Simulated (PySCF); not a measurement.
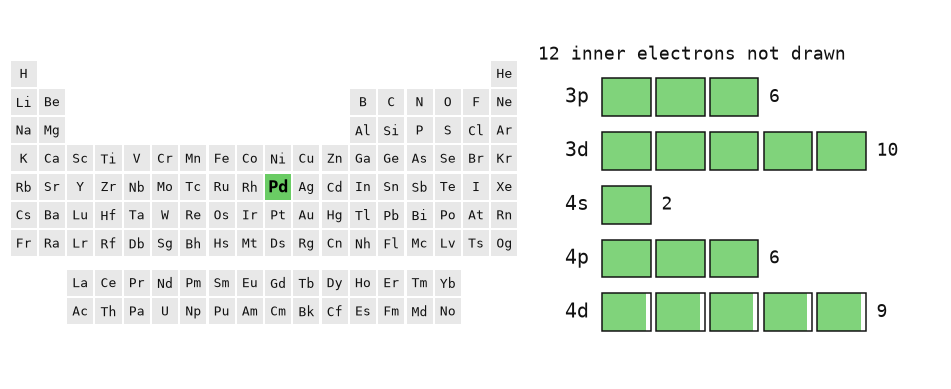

Figure 1. Left, the place of palladium in the periodic table; right, the outer shells of the nominal configuration: a box for each of the 2l + 1 orbitals, shaded by the share of the shell that is filled, with the electron count at the right.

## Atomic calculation for Pd⁺

System: Pd⁺, configuration 1s2 2s2 2p6 3s2 3p6 3d10 4s2 4p6 4d9, multiplicity 2.
Method: unrestricted LDA, def2-SVP with ECP28, scalar-relativistic core potential (PySCF).

**The input**
```python
from pyscf import gto, scf, dft, mp, cc
import basis_set_exchange as bse
txt = bse.get_basis("def2-SVP", elements=["Pd"], fmt="nwchem", header=False)
cut = txt.index("\nECP")
mol = gto.M(atom="Pd 0 0 0", charge=1, spin=1, symmetry="D2h",
            basis=gto.basis.parse(txt[:cut]),
            ecp={"Pd": gto.basis.parse_ecp(txt[cut:])})
mf = dft.UKS(mol, xc="LDA,VWN")
mf.irrep_nelec = {'Ag': (3, 2), 'B1g': (1, 1), 'B2g': (1, 1), 'B3g': (1, 1), 'B1u': (1, 1), 'B2u': (1, 1), 'B3u': (1, 1)}
mf.kernel()
```

The script is an equivalent of what the driver set up; the driver computed the properties (radii, ⟨L²⟩, response) afterwards. It also set what the script leaves out: max_cycle = 50, level_shift = 0.1, guess = atom. It held the occupations shell by shell, which the script's counts by irreducible representation don't always enforce.

Hardware: 1 thread of Arm Neoverse V1, 23 GiB of memory available, shared host.

Launched within a batch (the task file carries these settings):
```bash
OMP_NUM_THREADS=1 python <driver script> TASK.json OUT
```

**Output (extracts)**
```
damping factor = 0
level_shift factor = 0.1
DIIS = <class 'pyscf.scf.diis.CDIIS'>
diis_start_cycle = 1
diis_space = 10
diis_damp = 0
SCF conv_tol = 1e-09
SCF conv_tol_grad = None
number electrons alpha = 9  beta = 8
irrep_nelec {'Ag': (3, 2), 'B1g': (1, 1), 'B2g': (1, 1), 'B3g': (1, 1), 'Au': (0, 0), 'B1u': (1, 1), 'B2u': (1, 1), 'B3u': (1, 1)}
XC functionals = LDA,VWN
    P. A. M. Dirac.,  Math. Proc. Cambridge Philos. Soc. 26, 376 (1930)
    F. Bloch.,  Z. Phys. 57, 545 (1929)
    S. H. Vosko, L. Wilk, and M. Nusair.,  Can. J. Phys. 58, 1200 (1980)
alpha HOMO (B3g) = -0.086573607971171  LUMO (Ag) = -0.0102106862914155

WARN: HOMO -0.086573607971171 >= LUMO -0.0865736079711712

cycle= 1 E= -127.071019052276  delta_E= 0.516  |g|= 0.632  |ddm|= 0.897
alpha HOMO (Ag) = -0.81221891895694  LUMO (Ag) = -0.423860613740524
  HOMO = -0.795349434085  LUMO = -0.723326348098  gap/eV = 1.95985
cycle= 2 E= -127.147325416655  delta_E= -0.0763  |g|= 0.468  |ddm|= 1.05
alpha HOMO (Ag) = -0.54292672343881  LUMO (Ag) = -0.328528055741641
  HOMO = -0.525619230744  LUMO = -0.447218733092  gap/eV = 2.13339
cycle= 3 E= -127.260300324138  delta_E= -0.113  |g|= 0.0613  |ddm|= 0.444
alpha HOMO (Ag) = -0.53614337877114  LUMO (Ag) = -0.325421639448241
  HOMO = -0.518766005498  LUMO = -0.436276837596  gap/eV = 2.24464
cycle= 4 E= -127.26267419433  delta_E= -0.00237  |g|= 0.00421  |ddm|= 0.0664
alpha HOMO (Ag) = -0.538575408092622  LUMO (Ag) = -0.3263738591186
  HOMO = -0.521195500989  LUMO = -0.437745128063  gap/eV = 2.27080
cycle= 5 E= -127.262694222344  delta_E= -2e-05  |g|= 0.000885  |ddm|= 0.00977
alpha HOMO (Ag) = -0.538699631549161  LUMO (Ag) = -0.326441160680226
  HOMO = -0.521347738892  LUMO = -0.437833579678  gap/eV = 2.27254
cycle= 6 E= -127.262700423644  delta_E= -6.2e-06  |g|= 0.000727  |ddm|= 0.00715
alpha HOMO (Ag) = -0.538685974604772  LUMO (Ag) = -0.32643301259539
  HOMO = -0.521367895096  LUMO = -0.437785507302  gap/eV = 2.27439
cycle= 7 E= -127.262705705379  delta_E= -5.28e-06  |g|= 0.000574  |ddm|= 0.00646
alpha HOMO (Ag) = -0.538624626185416  LUMO (Ag) = -0.326409170292213
  HOMO = -0.521334428173  LUMO = -0.437707667483  gap/eV = 2.27560
cycle= 8 E= -127.262710568336  delta_E= -4.86e-06  |g|= 0.000499  |ddm|= 0.00604
alpha HOMO (Ag) = -0.538629963123777  LUMO (Ag) = -0.326410658370055
  HOMO = -0.521341149714  LUMO = -0.437707584946  gap/eV = 2.27579
cycle= 9 E= -127.262716185893  delta_E= -5.62e-06  |g|= 0.000968  |ddm|= 0.00721
alpha HOMO (Ag) = -0.538630956924526  LUMO (Ag) = -0.326410525610767
  HOMO = -0.521348354139  LUMO = -0.437703049376  gap/eV = 2.27610
cycle= 10 E= -127.262722292647  delta_E= -6.11e-06  |g|= 0.00207  |ddm|= 0.00882
alpha HOMO (Ag) = -0.5386305312839  LUMO (Ag) = -0.326410516738187
  HOMO = -0.521359468684  LUMO = -0.437692630742  gap/eV = 2.27669
cycle= 11 E= -127.262728678875  delta_E= -6.39e-06  |g|= 0.00334  |ddm|= 0.0106
alpha HOMO (Ag) = -0.538656694506072  LUMO (Ag) = -0.326413974259513
  HOMO = -0.521387752123  LUMO = -0.437660591796  gap/eV = 2.27833
cycle= 12 E= -127.26273599008  delta_E= -7.31e-06  |g|= 0.00421  |ddm|= 0.0117
alpha HOMO (Ag) = -0.538669241373057  LUMO (Ag) = -0.326412049132773
  HOMO = -0.521407497543  LUMO = -0.437620681642  gap/eV = 2.27996
cycle= 13 E= -127.26274348869  delta_E= -7.5e-06  |g|= 0.00519  |ddm|= 0.0131
alpha HOMO (Ag) = -0.538747637609415  LUMO (Ag) = -0.32640519181819
  HOMO = -0.521434263556  LUMO = -0.437479275508  gap/eV = 2.28453
cycle= 14 E= -127.262757103115  delta_E= -1.36e-05  |g|= 0.00285  |ddm|= 0.0102
alpha HOMO (Ag) = -0.538756820178229  LUMO (Ag) = -0.326406734034676
  HOMO = -0.521453688384  LUMO = -0.437476275594  gap/eV = 2.28514
cycle= 15 E= -127.262763486476  delta_E= -6.38e-06  |g|= 0.00437  |ddm|= 0.0119
alpha HOMO (Ag) = -0.538741554298015  LUMO (Ag) = -0.326404425773073
  HOMO = -0.52146818202  LUMO = -0.437460923222  gap/eV = 2.28595
cycle= 16 E= -127.262767531431  delta_E= -4.04e-06  |g|= 0.00658  |ddm|= 0.0149
alpha HOMO (Ag) = -0.538825970646745  LUMO (Ag) = -0.326403849810986
  HOMO = -0.52150752632  LUMO = -0.437367119155  gap/eV = 2.28958
cycle= 17 E= -127.262779222272  delta_E= -1.17e-05  |g|= 0.00624  |ddm|= 0.0142
alpha HOMO (Ag) = -0.538936261107207  LUMO (Ag) = -0.326424494260767
  HOMO = -0.5220021915  LUMO = -0.437275780742  gap/eV = 2.30552
cycle= 18 E= -127.262565727967  delta_E= 0.000213  |g|= 0.0293  |ddm|= 0.0496
alpha HOMO (Ag) = -0.539312642861442  LUMO (Ag) = -0.326392946557638
  HOMO = -0.521680502237  LUMO = -0.4368945673  gap/eV = 2.30714
cycle= 19 E= -127.262811052166  delta_E= -0.000245  |g|= 0.00625  |ddm|= 0.0249
alpha HOMO (Ag) = -0.540129211738881  LUMO (Ag) = -0.326410353575077
  HOMO = -0.522180716665  LUMO = -0.436754228426  gap/eV = 2.32457
cycle= 20 E= -127.262674814592  delta_E= 0.000136  |g|= 0.0239  |ddm|= 0.038
alpha HOMO (Ag) = -0.535412793411317  LUMO (Ag) = -0.326308056469219
  HOMO = -0.520156530339  LUMO = -0.436740728219  gap/eV = 2.26986
cycle= 21 E= -127.262692137716  delta_E= -1.73e-05  |g|= 0.0236  |ddm|= 0.0575
alpha HOMO (Ag) = -0.537902921581968  LUMO (Ag) = -0.326331533771769
  HOMO = -0.521386912339  LUMO = -0.436536833284  gap/eV = 2.30889
cycle= 22 E= -127.262695309773  delta_E= -3.17e-06  |g|= 0.0196  |ddm|= 0.0248
alpha HOMO (B3g) = -0.538796621528442  LUMO (Ag) = -0.326399906777596
  HOMO = -0.521819120482  LUMO = -0.436672330582  gap/eV = 2.31696
cycle= 23 E= -127.262714049463  delta_E= -1.87e-05  |g|= 0.0158  |ddm|= 0.0173
alpha HOMO (Ag) = -0.522084990619004  LUMO (Ag) = -0.325898655449334
  HOMO = -0.515676637388  LUMO = -0.434620170102  gap/eV = 2.20566
cycle= 24 E= -127.259654398416  delta_E= 0.00306  |g|= 0.098  |ddm|= 0.156
alpha HOMO (Ag) = -0.523603025087061  LUMO (Ag) = -0.32577213636125
  HOMO = -0.516091529049  LUMO = -0.432506924931  gap/eV = 2.27445
cycle= 25 E= -127.258087633616  delta_E= 0.00157  |g|= 0.114  |ddm|= 0.139
alpha HOMO (Ag) = -0.538370736002645  LUMO (Ag) = -0.326552445857872
  HOMO = -0.522156337638  LUMO = -0.435848433247  gap/eV = 2.34856
cycle= 26 E= -127.261431306147  delta_E= -0.00334  |g|= 0.0494  |ddm|= 0.0932
alpha HOMO (Ag) = -0.539125739847717  LUMO (Ag) = -0.326403882536519
  HOMO = -0.522408050817  LUMO = -0.435277395342  gap/eV = 2.37095
cycle= 27 E= -127.26152200032  delta_E= -9.07e-05  |g|= 0.0526  |ddm|= 0.0639
alpha HOMO (Ag) = -0.538732752390158  LUMO (Ag) = -0.326376260267904
  HOMO = -0.522193274749  LUMO = -0.434821895975  gap/eV = 2.37750
cycle= 28 E= -127.261323702285  delta_E= 0.000198  |g|= 0.0607  |ddm|= 0.0685
alpha HOMO (Ag) = -0.538318078205705  LUMO (Ag) = -0.326354936986317
  HOMO = -0.521796045485  LUMO = -0.433689730688  gap/eV = 2.39749
cycle= 29 E= -127.260848204283  delta_E= 0.000475  |g|= 0.0738  |ddm|= 0.0802
alpha HOMO (Ag) = -0.538610225124262  LUMO (Ag) = -0.326391840092479
  HOMO = -0.522388809709  LUMO = -0.433945216831  gap/eV = 2.40667
cycle= 30 E= -127.260901481127  delta_E= -5.33e-05  |g|= 0.0741  |ddm|= 0.0809
alpha HOMO (Ag) = -0.538635318380646  LUMO (Ag) = -0.326392726866675
  HOMO = -0.52239089428  LUMO = -0.433034127645  gap/eV = 2.43152
cycle= 31 E= -127.260601762413  delta_E= 0.0003  |g|= 0.0826  |ddm|= 0.087
alpha HOMO (Ag) = -0.540180790533443  LUMO (Ag) = -0.326400925535897
  HOMO = -0.523779088121  LUMO = -0.43303209075  gap/eV = 2.46935
cycle= 32 E= -127.260829444146  delta_E= -0.000228  |g|= 0.0793  |ddm|= 0.0843
alpha HOMO (Ag) = -0.540505534298083  LUMO (Ag) = -0.326351548172389
  HOMO = -0.523822651877  LUMO = -0.431806449528  gap/eV = 2.50389
cycle= 33 E= -127.260568698074  delta_E= 0.000261  |g|= 0.0861  |ddm|= 0.0865
alpha HOMO (Ag) = -0.536891069955271  LUMO (Ag) = -0.326073280858851
  HOMO = -0.52133831625  LUMO = -0.436119251075  gap/eV = 2.31893
cycle= 34 E= -127.262093568704  delta_E= -0.00152  |g|= 0.0466  |ddm|= 0.0841
alpha HOMO (Ag) = -0.540067177404195  LUMO (Ag) = -0.326135948297045
  HOMO = -0.523763904524  LUMO = -0.43396744732  gap/eV = 2.44349
cycle= 35 E= -127.261614974872  delta_E= 0.000479  |g|= 0.0622  |ddm|= 0.0773
alpha HOMO (Ag) = -0.537527382034036  LUMO (Ag) = -0.326186978158971
  HOMO = -0.524489845047  LUMO = -0.433934820137  gap/eV = 2.46413
cycle= 36 E= -127.261021595726  delta_E= 0.000593  |g|= 0.0738  |ddm|= 0.0956
alpha HOMO (Ag) = -0.538842225766647  LUMO (Ag) = -0.326276910471855
  HOMO = -0.525731484757  LUMO = -0.433004838332  gap/eV = 2.52322
cycle= 37 E= -127.260559154293  delta_E= 0.000462  |g|= 0.0801  |ddm|= 0.0955
alpha HOMO (Ag) = -0.540619514698479  LUMO (Ag) = -0.326352737806317
  HOMO = -0.525764295134  LUMO = -0.432944338849  gap/eV = 2.52576
cycle= 38 E= -127.260586711645  delta_E= -2.76e-05  |g|= 0.0762  |ddm|= 0.0877
alpha HOMO (Ag) = -0.538735832143981  LUMO (Ag) = -0.326335678841487
  HOMO = -0.524833814976  LUMO = -0.432336595782  gap/eV = 2.51698
cycle= 39 E= -127.259925259471  delta_E= 0.000661  |g|= 0.0861  |ddm|= 0.0982
alpha HOMO (Ag) = -0.538648564593945  LUMO (Ag) = -0.326330226848462
  HOMO = -0.524956486021  LUMO = -0.430908943
```

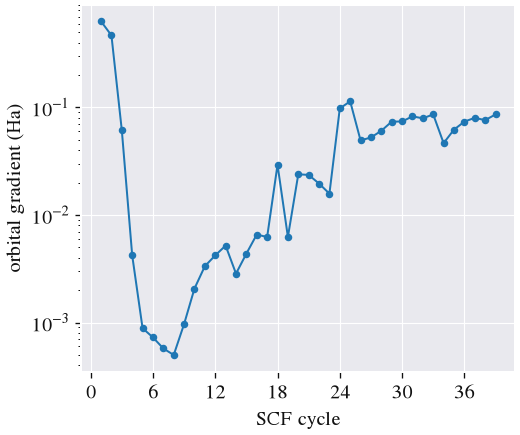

Figure 2. Convergence: orbital gradient against the SCF cycle. After 1 sharp jump up on the way, the residual stalls around 0.07 from about step 24 on. It goes from 0.63 to 0.086 in 39 steps.

**Outcome**

- outcome: not converged
- total energy (valence electrons, under a core potential): −127.262612 hartree
- ⟨S²⟩: 0.752
- ⟨L²⟩: 6.03
- SCF iterations: 50
- wall time: 1.4 s

**What went wrong**

The run did not meet its convergence test in 50 iterations, so its last values are not results. Caveats: level shift left on, which raises the virtual orbital energies.
